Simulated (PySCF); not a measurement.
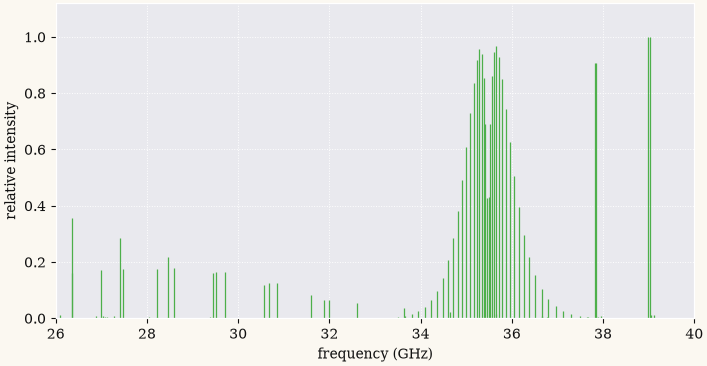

Simulated rotational absorption lines between 26 and 40 GHz at 2 K: rigid rotor with the equilibrium constants and dipole of one optimised conformer (PBE0-D3(BJ)/def2-SVP, PySCF 2.14.0), commonest isotopes; no centrifugal distortion, hyperfine structure, internal rotation or nuclear-spin weights; lines within 1 MHz of each other are summed.

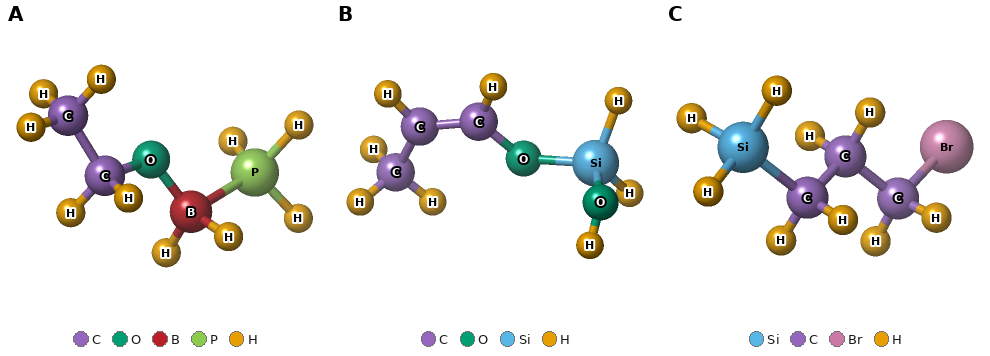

> Which molecule gives this spectrum? The candidates are drawn in the second picture.

Structure C, C₃H₉BrSi, SMILES [SiH3]CCCBr. Rotational constants A, B, C = 12.41, 0.5974, 0.5801 GHz, |μa|, |μb|, |μc| = 1.33, 1.24, 0.00 D.

Caveats: coarse grid, loose stop and no frequency check, small forces are noise and the end may be a saddle.

Cost: 3 timed runs behind this (PBE0-D3(BJ)/def2-SVP geometry optimisation; inputs of 14 to 15 atoms) needed 41 s to 2.7 min of wall time each, on one thread of Arm Neoverse V1 or Arm Neoverse V2. The hosts were shared, so the times are rough.
